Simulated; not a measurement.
**Molecular dynamics, with input and output: HfNH4OF3 (part 1 of 4)**

System: HfNH4OF3.
Method: RKS PBE0-D4/def2-SVP.

It belongs to a series of runs on one base structure; here: dynamics from the highest image of the converged band. Figures and captions count atoms from 1; the log counts them from 0 in places.

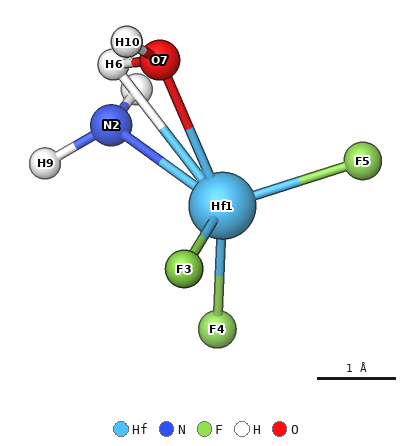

*The starting structure (ball-and-stick view, seen at a tilt; atoms are numbered from 1 in the order of the input). Sticks mark near contacts.*

Key numbers:

```tsv
quantity	value
outcome	finished
mean temperature over the second half	530 K
trajectory	200 steps, 100 fs
ensemble	nve
temperature in the input	100.0 K
time step	0.5 fs
potential energy (last step)	−13047.6652 eV
mean-field energy (last step)	−13047.5233 eV
largest force (length of the vector) (last step)	1.835 eV/Å
hardware	2 threads of AMD EPYC (Zen 5), 16 GiB of memory available, shared host
wall time	5.9 min (CPU time 11 min)
peak memory	0.31 GiB
```

Remarks:

So short a trajectory is not equilibrated.

Input:
```yaml
crystal:
  periodic: [false, false, false]
  atoms:
    - { symbol: Hf, position_ang: [-0.248816, 0.980991, -0.130212] }
    - { symbol: "N", position_ang: [-0.399579, -0.991508, 0.810061] }
    - { symbol: F, position_ang: [-0.513429, 1.260761, -2.011061] }
    - { symbol: F, position_ang: [-2.016748, 1.478724, 0.425445] }
    - { symbol: F, position_ang: [0.86949, 2.228745, 0.789701] }
    - { symbol: H, position_ang: [0.716217, -1.112592, -0.069994] }
    - { symbol: O, position_ang: [1.342022, -0.446013, -0.709868] }
    - { symbol: H, position_ang: [-0.192723, -1.089233, 1.805] }
    - { symbol: H, position_ang: [-1.241525, -1.542233, 0.639705] }
    - { symbol: H, position_ang: [1.68519, -0.76764, -1.548876] }
basis:
  gaussian: { orbitals: def2-SVP }
hamiltonian:
  xc: pbe0
  dispersion: d4
md:
  timestep: 0.5
  n_steps: 200
  ensemble: nve
  temperature: 100.0
  initial_velocities: maxwell_boltzmann
  seed: 3509
```

Launched with:
```bash
dft run input.yaml --threads 2 --pin off --max-ram 3072MiB --backend cpu --events-out ev --progress --plain --runs-dir out
```

The program's output:
```
Engine: dft, x86_64-unknown-linux-gnu
Functional definition: PBE0
  parameter a = 0.25
  parameter kappa = 0.804
  parameter beta = 0.06672455060314922
  exchange = (1 - a)*pbe_x(kappa = kappa, mu = beta*pi^2/3) + a*exact_x
  correlation = pbe_c(beta = beta)
1271 factors; integrals over basis functions are off by at most 4.2e-4 eV
mean field evaluation 1: about -13034.8359 eV, gradient 8.3e1 eV
mean field evaluation 2: about -13010.1662 eV, gradient 1.5e2 eV
mean field evaluation 4: about -13046.8143 eV, gradient 6.8e0 eV
mean field evaluation 8: about -13046.9504 eV, gradient 1.1e-1 eV
mean field evaluation 16: about -13046.9504 eV, gradient 2.8e-5 eV
mean field -13046.95040344 eV, -479.4665837857 hartree, gradient 2.8e-5 eV, S^2 0.000000; 0 other end points of the search recorded, 0 dependent functions left out
the calculation of the forces begins
reference -13046.95046315 eV, -479.4665859802 hartree; 29, 29 occupied and 93, 93 virtual orbitals, 1271 factors
md step     0: t =     0.00 fs  T =   100.0 K  F+E_penalty+E_count = -13047.09857476 eV  E_kin = 0.103408 eV  conserved = -13046.99516676 eV  (28 SCF iters)
these checks for a lower state are left out or cut short: starts, cluster_reference, orbital_swaps, neighbouring_geometries, increment
1271 factors; integrals over basis functions are off by at most 3.9e-4 eV
mean field -13046.94626641 eV, -479.4664317529 hartree, gradient 1.9e-5 eV, S^2 0.000000; 0 other end points of the search recorded, 0 dependent functions left out
the calculation of the forces begins
reference -13046.94632614 eV, -479.4664339480 hartree; 29, 29 occupied and 93, 93 virtual orbitals, 1271 factors
md step     1: t =     0.50 fs  T =    96.2 K  F+E_penalty+E_count = -13047.09454099 eV  E_kin = 0.099438 eV  conserved = -13046.99510268 eV  (32 SCF iters)
[... from here on the SCF iterations and repeated set-up lines of each step are left out, up to the last step ...]
md step     2: t =     1.00 fs  T =    86.0 K  F+E_penalty+E_count = -13047.08376665 eV  E_kin = 0.088956 eV  conserved = -13046.99481022 eV  (32 SCF iters)
md step     3: t =     1.50 fs  T =    74.0 K  F+E_penalty+E_count = -13047.07095091 eV  E_kin = 0.076536 eV  conserved = -13046.99441483 eV  (32 SCF iters)
md step     4: t =     2.00 fs  T =    65.9 K  F+E_penalty+E_count = -13047.06223831 eV  E_kin = 0.068096 eV  conserved = -13046.99414185 eV  (32 SCF iters)
md step     5: t =     2.50 fs  T =    65.4 K  F+E_penalty+E_count = -13047.06181038 eV  E_kin = 0.067644 eV  conserved = -13046.99416611 eV  (32 SCF iters)
md step     6: t =     3.00 fs  T =    72.4 K  F+E_penalty+E_count = -13047.06929858 eV  E_kin = 0.074829 eV  conserved = -13046.99446972 eV  (32 SCF iters)
md step     7: t =     3.50 fs  T =    82.4 K  F+E_penalty+E_count = -13047.08004848 eV  E_kin = 0.085191 eV  conserved = -13046.99485736 eV  (32 SCF iters)
md step     8: t =     4.00 fs  T =    89.8 K  F+E_penalty+E_count = -13047.08801642 eV  E_kin = 0.092904 eV  conserved = -13046.99511255 eV  (32 SCF iters)
md step     9: t =     4.50 fs  T =    90.8 K  F+E_penalty+E_count = -13047.08906188 eV  E_kin = 0.093928 eV  conserved = -13046.99513422 eV  (32 SCF iters)
md step    10: t =     5.00 fs  T =    84.8 K  F+E_penalty+E_count = -13047.08259392 eV  E_kin = 0.087638 eV  conserved = -13046.99495555 eV  (32 SCF iters)
md step    11: t =     5.50 fs  T =    74.0 K  F+E_penalty+E_count = -13047.07118446 eV  E_kin = 0.076503 eV  conserved = -13046.99468108 eV  (32 SCF iters)
md step    12: t =     6.00 fs  T =    62.5 K  F+E_penalty+E_count = -13047.05900684 eV  E_kin = 0.064586 eV  conserved = -13046.99442057 eV  (32 SCF iters)
md step    13: t =     6.50 fs  T =    54.0 K  F+E_penalty+E_count = -13047.05011133 eV  E_kin = 0.055858 eV  conserved = -13046.99425373 eV  (32 SCF iters)
md step    14: t =     7.00 fs  T =    51.2 K  F+E_penalty+E_count = -13047.04712303 eV  E_kin = 0.052900 eV  conserved = -13046.99422257 eV  (32 SCF iters)
md step    15: t =     7.50 fs  T =    54.3 K  F+E_penalty+E_count = -13047.05053429 eV  E_kin = 0.056200 eV  conserved = -13046.99433413 eV  (32 SCF iters)
md step    16: t =     8.00 fs  T =    61.9 K  F+E_penalty+E_count = -13047.05858410 eV  E_kin = 0.064023 eV  conserved = -13046.99456143 eV  (32 SCF iters)
md step    17: t =     8.50 fs  T =    70.5 K  F+E_penalty+E_count = -13047.06771499 eV  E_kin = 0.072874 eV  conserved = -13046.99484142 eV  (29 SCF iters)
md step    18: t =     9.00 fs  T =    76.0 K  F+E_penalty+E_count = -13047.07362466 eV  E_kin = 0.078550 eV  conserved = -13046.99507488 eV  (32 SCF iters)
md step    19: t =     9.50 fs  T =    75.1 K  F+E_penalty+E_count = -13047.07285091 eV  E_kin = 0.077702 eV  conserved = -13046.99514859 eV  (32 SCF iters)
md step    20: t =    10.00 fs  T =    67.2 K  F+E_penalty+E_count = -13047.06450435 eV  E_kin = 0.069515 eV  conserved = -13046.99498910 eV  (32 SCF iters)
md step    21: t =    10.50 fs  T =    54.8 K  F+E_penalty+E_count = -13047.05129464 eV  E_kin = 0.056659 eV  conserved = -13046.99463579 eV  (31 SCF iters)
md step    22: t =    11.00 fs  T =    43.1 K  F+E_penalty+E_count = -13047.03880426 eV  E_kin = 0.044538 eV  conserved = -13046.99426585 eV  (32 SCF iters)
md step    23: t =    11.50 fs  T =    37.4 K  F+E_penalty+E_count = -13047.03274241 eV  E_kin = 0.038638 eV  conserved = -13046.99410417 eV  (25 SCF iters)
md step    24: t =    12.00 fs  T =    40.0 K  F+E_penalty+E_count = -13047.03558221 eV  E_kin = 0.041327 eV  conserved = -13046.99425529 eV  (25 SCF iters)
md step    25: t =    12.50 fs  T =    48.7 K  F+E_penalty+E_count = -13047.04501825 eV  E_kin = 0.050402 eV  conserved = -13046.99461594 eV  (32 SCF iters)
md step    26: t =    13.00 fs  T =    58.5 K  F+E_penalty+E_count = -13047.05548951 eV  E_kin = 0.060526 eV  conserved = -13046.99496311 eV  (32 SCF iters)
md step    27: t =    13.50 fs  T =    64.2 K  F+E_penalty+E_count = -13047.06151200 eV  E_kin = 0.066390 eV  conserved = -13046.99512167 eV  (31 SCF iters)
md step    28: t =    14.00 fs  T =    63.2 K  F+E_penalty+E_count = -13047.06039373 eV  E_kin = 0.065341 eV  conserved = -13046.99505300 eV  (32 SCF iters)
md step    29: t =    14.50 fs  T =    56.2 K  F+E_penalty+E_count = -13047.05295019 eV  E_kin = 0.058121 eV  conserved = -13046.99482872 eV  (32 SCF iters)
md step    30: t =    15.00 fs  T =    46.4 K  F+E_penalty+E_count = -13047.04250268 eV  E_kin = 0.047944 eV  conserved = -13046.99455879 eV  (32 SCF iters)
md step    31: t =    15.50 fs  T =    37.6 K  F+E_penalty+E_count = -13047.03319633 eV  E_kin = 0.038858 eV  conserved = -13046.99433834 eV  (32 SCF iters)
md step    32: t =    16.00 fs  T =    33.1 K  F+E_penalty+E_count = -13047.02847657 eV  E_kin = 0.034249 eV  conserved = -13046.99422792 eV  (32 SCF iters)
md step    33: t =    16.50 fs  T =    34.6 K  F+E_penalty+E_count = -13047.03008347 eV  E_kin = 0.035830 eV  conserved = -13046.99425343 eV  (32 SCF iters)
md step    34: t =    17.00 fs  T =    41.8 K  F+E_penalty+E_count = -13047.03761264 eV  E_kin = 0.043204 eV  conserved = -13046.99440900 eV  (31 SCF iters)
md step    35: t =    17.50 fs  T =    52.2 K  F+E_penalty+E_count = -13047.04861572 eV  E_kin = 0.053960 eV  conserved = -13046.99465593 eV  (32 SCF iters)
md step    36: t =    18.00 fs  T =    62.2 K  F+E_penalty+E_count = -13047.05925495 eV  E_kin = 0.064336 eV  conserved = -13046.99491888 eV  (28 SCF iters)
md step    37: t =    18.50 fs  T =    68.1 K  F+E_penalty+E_count = -13047.06553588 eV  E_kin = 0.070444 eV  conserved = -13046.99509216 eV  (32 SCF iters)
md step    38: t =    19.00 fs  T =    67.6 K  F+E_penalty+E_count = -13047.06496830 eV  E_kin = 0.069895 eV  conserved = -13046.99507322 eV  (32 SCF iters)
md step    39: t =    19.50 fs  T =    61.2 K  F+E_penalty+E_count = -13047.05809388 eV  E_kin = 0.063266 eV  conserved = -13046.99482820 eV  (32 SCF iters)
md step    40: t =    20.00 fs  T =    52.6 K  F+E_penalty+E_count = -13047.04888876 eV  E_kin = 0.054436 eV  conserved = -13046.99445294 eV  (32 SCF iters)
md step    41: t =    20.50 fs  T =    47.4 K  F+E_penalty+E_count = -13047.04320435 eV  E_kin = 0.049050 eV  conserved = -13046.99415395 eV  (32 SCF iters)
md step    42: t =    21.00 fs  T =    49.8 K  F+E_penalty+E_count = -13047.04563108 eV  E_kin = 0.051515 eV  conserved = -13046.99411609 eV  (32 SCF iters)
md step    43: t =    21.50 fs  T =    60.3 K  F+E_penalty+E_count = -13047.05675743 eV  E_kin = 0.062403 eV  conserved = -13046.99435455 eV  (32 SCF iters)
md step    44: t =    22.00 fs  T =    75.7 K  F+E_penalty+E_count = -13047.07294120 eV  E_kin = 0.078236 eV  conserved = -13046.99470477 eV  (32 SCF iters)
md step    45: t =    22.50 fs  T =    90.7 K  F+E_penalty+E_count = -13047.08874521 eV  E_kin = 0.093787 eV  conserved = -13046.99495822 eV  (32 SCF iters)
md step    46: t =    23.00 fs  T =   101.6 K  F+E_penalty+E_count = -13047.10009179 eV  E_kin = 0.105089 eV  conserved = -13046.99500231 eV  (32 SCF iters)
md step    47: t =    23.50 fs  T =   107.6 K  F+E_penalty+E_count = -13047.10607188 eV  E_kin = 0.111220 eV  conserved = -13046.99485202 eV  (32 SCF iters)
md step    48: t =    24.00 fs  T =   110.5 K  F+E_penalty+E_count = -13047.10883855 eV  E_kin = 0.114241 eV  conserved = -13046.99459714 eV  (32 SCF iters)
md step    49: t =    24.50 fs  T =   114.1 K  F+E_penalty+E_count = -13047.11229180 eV  E_kin = 0.117952 eV  conserved = -13046.99433949 eV  (32 SCF iters)
md step    50: t =    25.00 fs  T =   122.2 K  F+E_penalty+E_count = -13047.12049661 eV  E_kin = 0.126337 eV  conserved = -13046.99415931 eV  (32 SCF iters)
md step    51: t =    25.50 fs  T =   137.6 K  F+E_penalty+E_count = -13047.13638493 eV  E_kin = 0.142274 eV  conserved = -13046.99411071 eV  (30 SCF iters)
md step    52: t =    26.00 fs  T =   161.2 K  F+E_penalty+E_count = -13047.16088076 eV  E_kin = 0.166656 eV  conserved = -13046.99422463 eV  (31 SCF iters)
md step    53: t =    26.50 fs  T =   191.4 K  F+E_penalty+E_count = -13047.19243313 eV  E_kin = 0.197925 eV  conserved = -13046.99450799 eV  (30 SCF iters)
md step    54: t =    27.00 fs  T =   224.4 K  F+E_penalty+E_count = -13047.22698274 eV  E_kin = 0.232049 eV  conserved = -13046.99493333 eV  (27 SCF iters)
md step    55: t =    27.50 fs  T =   254.4 K  F+E_penalty+E_count = -13047.25851120 eV  E_kin = 0.263089 eV  conserved = -13046.99542201 eV  (31 SCF iters)
md step    56: t =    28.00 fs  T =   275.2 K  F+E_penalty+E_count = -13047.28038625 eV  E_kin = 0.284552 eV  conserved = -13046.99583430 eV  (31 SCF iters)
md step    57: t =    28.50 fs  T =   282.0 K  F+E_penalty+E_count = -13047.28757467 eV  E_kin = 0.291586 eV  conserved = -13046.99598841 eV  (31 SCF iters)
md step    58: t =    29.00 fs  T =   274.3 K  F+E_penalty+E_count = -13047.27933312 eV  E_kin = 0.283602 eV  conserved = -13046.99573084 eV  (30 SCF iters)
md step    59: t =    29.50 fs  T =   257.4 K  F+E_penalty+E_count = -13047.26125373 eV  E_kin = 0.266200 eV  conserved = -13046.99505326 eV  (31 SCF iters)
md step    60: t =    30.00 fs  T =   242.5 K  F+E_penalty+E_count = -13047.24495945 eV  E_kin = 0.250763 eV  conserved = -13046.99419601 eV  (31 SCF iters)
md step    61: t =    30.50 fs  T =   242.2 K  F+E_penalty+E_count = -13047.24411472 eV  E_kin = 0.250495 eV  conserved = -13046.99361964 eV  (31 SCF iters)
md step    62: t =    31.00 fs  T =   264.7 K  F+E_penalty+E_count = -13047.26747822 eV  E_kin = 0.273733 eV  conserved = -13046.99374524 eV  (30 SCF iters)
md step    63: t =    31.50 fs  T =   307.8 K  F+E_penalty+E_count = -13047.31290948 eV  E_kin = 0.318313 eV  conserved = -13046.99459632 eV  (31 SCF iters)
md step    64: t =    32.00 fs  T =   359.3 K  F+E_penalty+E_count = -13047.36729910 eV  E_kin = 0.371582 eV  conserved = -13046.99571697 eV  (30 SCF iters, 3 dispersion substeps)
md step    65: t =    32.50 fs  T =   403.1 K  F+E_penalty+E_count = -13047.41335954 eV  E_kin = 0.416840 eV  conserved = -13046.99651959 eV  (31 SCF iters, 3 dispersion substeps)
md step    66: t =    33.00 fs  T =   427.1 K  F+E_penalty+E_count = -13047.43835459 eV  E_kin = 0.441661 eV  conserved = -13046.99669358 eV  (31 SCF iters, 3 dispersion substeps)
md step    67: t =    33.50 fs  T =   428.1 K  F+E_penalty+E_count = -13047.43895966 eV  E_kin = 0.442663 eV  conserved = -13046.99629716 eV  (30 SCF iters, 3 dispersion substeps)
md step    68: t =    34.00 fs  T =   411.1 K  F+E_penalty+E_count = -13047.42070633 eV  E_kin = 0.425121 eV  conserved = -13046.99558522 eV  (31 SCF iters, 3 dispersion substeps)
md step    69: t =    34.50 fs  T =   386.3 K  F+E_penalty+E_count = -13047.39428234 eV  E_kin = 0.399459 eV  conserved = -13046.99482378 eV  (31 SCF iters, 3 dispersion substeps)
md step    70: t =    35.00 fs  T =   364.8 K  F+E_penalty+E_count = -13047.37143018 eV  E_kin = 0.377226 eV  conserved = -13046.99420431 eV  (31 SCF iters, 3 dispersion substeps)
md step    71: t =    35.50 fs  T =   355.9 K  F+E_penalty+E_count = -13047.36185336 eV  E_kin = 0.368016 eV  conserved = -13046.99383713 eV  (31 SCF iters, 3 dispersion substeps)
md step    72: t =    36.00 fs  T =   365.2 K  F+E_penalty+E_count = -13047.37136528 eV  E_kin = 0.377596 eV  conserved = -13046.99376965 eV  (30 SCF iters, 3 dispersion substeps)
md step    73: t =    36.50 fs  T =   393.7 K  F+E_penalty+E_count = -13047.40106890 eV  E_kin = 0.407066 eV  conserved = -13046.99400278 eV  (31 SCF iters, 3 dispersion substeps)
md step    74: t =    37.00 fs  T =   437.9 K  F+E_penalty+E_count = -13047.44733944 eV  E_kin = 0.452840 eV  conserved = -13046.99449974 eV  (31 SCF iters, 3 dispersion substeps)
md step    75: t =    37.50 fs  T =   490.6 K  F+E_penalty+E_count = -13047.50247599 eV  E_kin = 0.507287 eV  conserved = -13046.99518944 eV  (31 SCF iters, 3 dispersion substeps)
md step    76: t =    38.00 fs  T =   541.5 K  F+E_penalty+E_count = -13047.55595844 eV  E_kin = 0.559995 eV  conserved = -13046.99596301 eV  (31 SCF iters, 3 dispersion substeps)
md step    77: t =    38.50 fs  T =   579.9 K  F+E_penalty+E_count = -13047.59635426 eV  E_kin = 0.599703 eV  conserved = -13046.99665110 eV  (30 SCF iters, 3 dispersion substeps)
md step    78: t =    39.00 fs  T =   596.9 K  F+E_penalty+E_count = -13047.61418888 eV  E_kin = 0.617208 eV  conserved = -13046.99698117 eV  (30 SCF iters, 3 dispersion substeps)
md step    79: t =    39.50 fs  T =   589.5 K  F+E_penalty+E_count = -13047.60623940 eV  E_kin = 0.609634 eV  conserved = -13046.99660504 eV  (31 SCF iters, 3 dispersion substeps)
md step    80: t =    40.00 fs  T =   565.8 K  F+E_penalty+E_count = -13047.58044924 eV  E_kin = 0.585069 eV  conserved = -13046.99538070 eV  (31 SCF iters, 3 dispersion substeps)
md step    81: t =    40.50 fs  T =   544.7 K  F+E_penalty+E_count = -13047.55707530 eV  E_kin = 0.563231 eV  conserved = -13046.99384445 eV  (31 SCF iters, 3 dispersion substeps)
md step    82: t =    41.00 fs  T =   548.0 K  F+E_penalty+E_count = -13047.55983459 eV  E_kin = 0.566682 eV  conserved = -13046.99315251 eV  (31 SCF iters, 3 dispersion substeps)
md step    83: t =    41.50 fs  T =   585.0 K  F+E_penalty+E_count = -13047.59897650 eV  E_kin = 0.604976 eV  conserved = -13046.99400012 eV  (31 SCF iters, 3 dispersion substeps)
md step    84: t =    42.00 fs  T =   643.9 K  F+E_penalty+E_count = -13047.66157688 eV  E_kin = 0.665830 eV  conserved = -13046.99574671 eV  (31 SCF iters, 3 dispersion substeps)
md step    85: t =    42.50 fs  T =   699.7 K  F+E_penalty+E_count = -13047.72070414 eV  E_kin = 0.723592 eV  conserved = -13046.99711254 eV  (31 SCF iters, 3 dispersion substeps)
md step    86: t =    43.00 fs  T =   731.7 K  F+E_penalty+E_count = -13047.75408642 eV  E_kin = 0.756674 eV  conserved = -13046.99741283 eV  (31 SCF iters, 3 dispersion substeps)
md step    87: t =    43.50 fs  T =   733.2 K  F+E_penalty+E_count = -13047.75503645 eV  E_kin = 0.758224 eV  conserved = -13046.99681260 eV  (31 SCF iters, 3 dispersion substeps)
md step    88: t =    44.00 fs  T =   710.9 K  F+E_penalty+E_count = -13047.73099783 eV  E_kin = 0.735174 eV  conserved = -13046.99582418 eV  (31 SCF iters, 3 dispersion substeps)
md step    89: t =    44.50 fs  T =   678.2 K  F+E_penalty+E_count = -13047.69622988 eV  E_kin = 0.701353 eV  conserved = -13046.99487677 eV  (31 SCF iters, 3 dispersion substeps)
md step    90: t =    45.00 fs  T =   648.8 K  F+E_penalty+E_count = -13047.66510701 eV  E_kin = 0.670908 eV  conserved = -13046.99419947 eV  (30 SCF iters, 3 dispersion substeps)
md step    91: t =    45.50 fs  T =   632.8 K  F+E_penalty+E_count = -13047.64822612 eV  E_kin = 0.654355 eV  conserved = -13046.99387082 eV  (31 SCF iters, 3 dispersion substeps)
md step    92: t =    46.00 fs  T =   635.3 K  F+E_penalty+E_count = -13047.65087217 eV  E_kin = 0.656982 eV  conserved = -13046.99389047 eV  (30 SCF iters, 3 dispersion substeps)
md step    93: t =    46.50 fs  T =   656.2 K  F+E_penalty+E_count = -13047.67283732 eV  E_kin = 0.678610 eV  conserved = -13046.99422769 eV  (31 SCF iters, 3 dispersion substeps)
md step    94: t =    47.00 fs  T =   690.5 K  F+E_penalty+E_count = -13047.70886683 eV  E_kin = 0.714026 eV  conserved = -13046.99484124 eV  (31 SCF iters, 3 dispersion substeps)
md step    95: t =    47.50 fs  T =   728.9 K  F+E_penalty+E_count = -13047.74941565 eV  E_kin = 0.753745 eV  conserved = -13046.99567061 eV  (30 SCF iters, 3 dispersion substeps)
md step    96: t =    48.00 fs  T =   759.4 K  F+E_penalty+E_count = -13047.78184897 eV  E_kin = 0.785263 eV  conserved = -13046.99658618 eV  (31 SCF iters, 3 dispersion substeps)
md step    97: t =    48.50 fs  T =   769.3 K  F+E_penalty+E_count = -13047.79283112 eV  E_kin = 0.795533 eV  conserved = -13046.99729817 eV  (31 SCF iters, 3 dispersion substeps)
md step    98: t =    49.00 fs  T =   750.2 K  F+E_penalty+E_count = -13047.77310192 eV  E_kin = 0.775778 eV  conserved = -13046.99732370 eV  (31 SCF iters, 3 dispersion substeps)
md step    99: t =    49.50 fs  T =   704.4 K  F+E_penalty+E_count = -13047.72466185 eV  E_kin = 0.728408 eV  conserved = -13046.99625360 eV  (30 SCF iters, 3 dispersion substeps)
md step   100: t =    50.00 fs  T =   649.4 K  F+E_penalty+E_count = -13047.66593469 eV  E_kin = 0.671545 eV  conserved = -13046.99439019 eV  (31 SCF iters, 3 dispersion substeps)
md step   101: t =    50.50 fs  T =   612.1 K  F+E_penalty+E_count = -13047.62600390 eV  E_kin = 0.632978 eV  conserved = -13046.99302624 eV  (31 SCF iters, 3 dispersion substeps)
md step   102: t =    51.00 fs  T =   611.1 K  F+E_penalty+E_count = -13047.62531935 eV  E_kin = 0.631937 eV  conserved = -13046.99338233 eV  (31 SCF iters, 3 dispersion substeps)
```
